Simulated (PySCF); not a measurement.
C3H6BrSi (charge −1): NMR shielding calculation

The run: NMR shielding calculation of C3H6BrSi, charge −1. Method and program: GIAO PBE0/pcSseg-1 NMR shielding, non-relativistic, gas phase (PySCF 2.14.0).

The geometry comes from this level: GFN2-xTB, coordinate held. Figures and captions count atoms from 1; the log counts them from 0 in places.

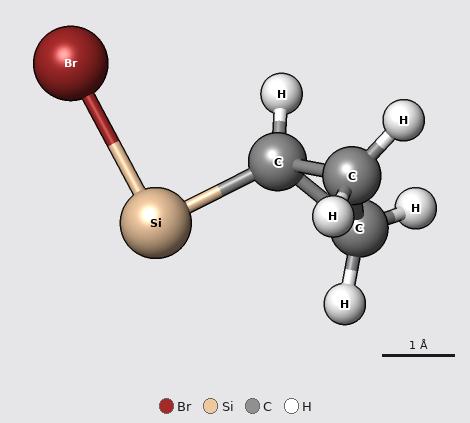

**Figure 1.** The input geometry (ball-and-stick view, seen at a tilt).

## Results in brief

| quantity | value |
| --- | --- |
| outcome | converged |
| total energy | −2980.741735 hartree |
| HOMO | −1.06 eV |
| LUMO | 4.14 eV |
| isotropic shielding, Br | 2857.2 ppm |
| isotropic shielding, Si | 320.4 ppm |
| isotropic shielding, C | 174.8 to 187.6 ppm |
| isotropic shielding, H | 25.4 to 32.3 ppm |
| hardware | 1 CPU thread, shared host |
| wall time | 13 s |
| peak memory | 0.79 GiB |

## Remarks

Spin–orbit coupling is left out, which matters for the heavy atoms.

## Input
```
{"job": {"kind": "nmr", "xc": "PBE0", "basis": "pcSseg-1", "every": 1, "pop": false}, "charge": -1, "multiplicity": 1}
Br     2.998674     1.559704     0.589211
Si     1.271586     0.972307    -1.188801
C      0.240245    -0.018990     0.100276
C     -0.842414    -0.871439    -0.485295
C     -1.197184     0.343985     0.314229
H      2.149564    -0.244817    -1.288753
H      0.738170    -0.438368     0.972277
H     -1.063037    -1.846547    -0.062006
H     -0.995325    -0.836892    -1.559783
H     -1.599309     1.199760    -0.217270
H     -1.659225     0.195948     1.285489
```

The first line tells a small driver script what to run in PySCF; the rest is the geometry in Å.

Run as:
```bash
OMP_NUM_THREADS=1 python <driver script> task.json out
```

## What the program printed
```
coarse grid: 44120 points
cycle   1  E = -2980.6805716691  dE = -8.805e-01  |g| = 7.498e-01  |ddm| = 3.074e+00
cycle   2  E = -2980.6773855524  dE =  3.186e-03  |g| = 5.166e-01  |ddm| = 1.339e+00
cycle   3  E = -2980.7293986494  dE = -5.201e-02  |g| = 2.188e-01  |ddm| = 7.953e-01
cycle   4  E = -2980.7415517928  dE = -1.215e-02  |g| = 2.387e-02  |ddm| = 2.542e-01
cycle   5  E = -2980.7416820667  dE = -1.303e-04  |g| = 1.221e-02  |ddm| = 4.807e-02
cycle   6  E = -2980.7417153969  dE = -3.333e-05  |g| = 1.407e-03  |ddm| = 1.325e-02
cycle   7  E = -2980.7417157904  dE = -3.934e-07  |g| = 5.769e-04  |ddm| = 2.524e-03
final grid: 90856 points
cycle   8  E = -2980.7417353221  dE = -4.549e-08  |g| = 6.365e-04  |ddm| = 2.613e-03
cycle   9  E = -2980.7417352805  dE =  4.168e-08  |g| = 7.625e-04  |ddm| = 1.701e-03
cycle  10  E = -2980.7417354311  dE = -1.507e-07  |g| = 6.783e-05  |ddm| = 8.804e-04
cycle  11  E = -2980.7417354323  dE = -1.207e-09  |g| = 7.889e-06  |ddm| = 8.115e-05
cycle  12  E = -2980.7417354323  dE =  3.638e-12  |g| = 4.139e-06  |ddm| = 1.435e-05
```

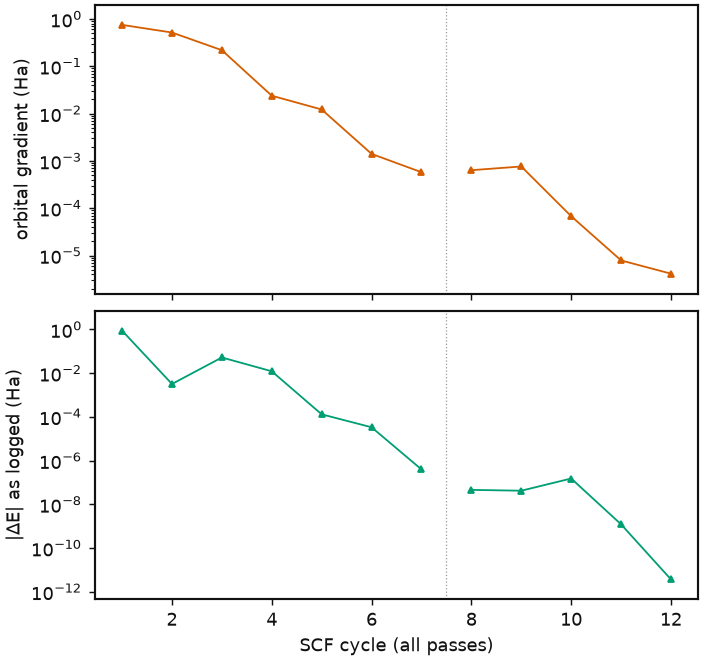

**Figure 2.** Convergence of the self-consistent field: orbital gradient and size of the energy change against the SCF cycle. The dotted line marks the change from a coarse to the final integration grid. The first 7 cycles use a coarse grid, the final grid takes over at cycle 8, and the field converges after 12 cycles in all.

```
converged SCF energy = -2980.7417354323

GIAO shielding tensors (ppm)
atom      isotropic    diamagn.    paramagn.     s11        s22        s33       span
  0 Br    2857.181    3126.844    -269.662   2413.569   2998.725   3159.250    745.682
  1 Si     320.368     875.636    -555.268    145.655    381.404    434.045    288.390
  2 C      174.834     248.997     -74.163    140.763    165.930    217.808     77.045
  3 C      187.579     252.191     -64.612    163.866    181.942    216.929     53.064
  4 C      176.115     251.280     -75.165    141.756    173.346    213.243     71.487
  5 H       25.385      29.288      -3.902     20.470     25.573     30.113      9.643
  6 H       30.793      31.516      -0.723     23.532     30.367     38.480     14.949
  7 H       31.739      31.650       0.090     25.854     27.461     41.903     16.050
  8 H       32.302      31.438       0.864     25.907     29.991     41.009     15.102
  9 H       31.905      31.191       0.714     26.283     28.964     40.469     14.187
 10 H       31.351      31.500      -0.150     25.441     27.469     41.142     15.701
```

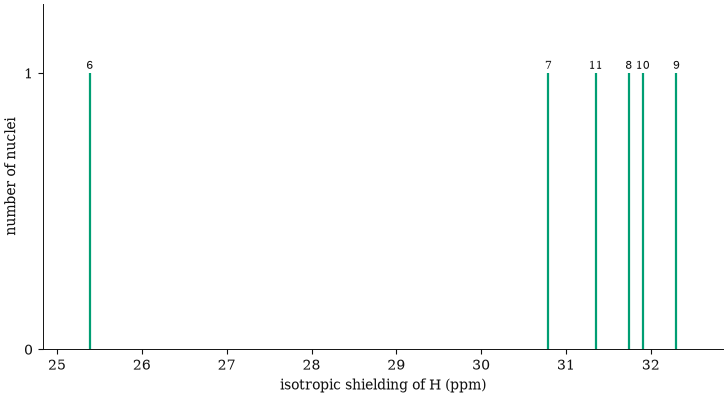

**Figure 3.** Isotropic shieldings of the hydrogen nuclei in this fixed geometry, labelled by atom number; shielding grows to the right, so chemical shift grows to the left. The least shielded is H6 (25.4 ppm), the most shielded H9 (32.3 ppm).

Hardware: one thread of Arm Neoverse V1. The machine was shared with other jobs.
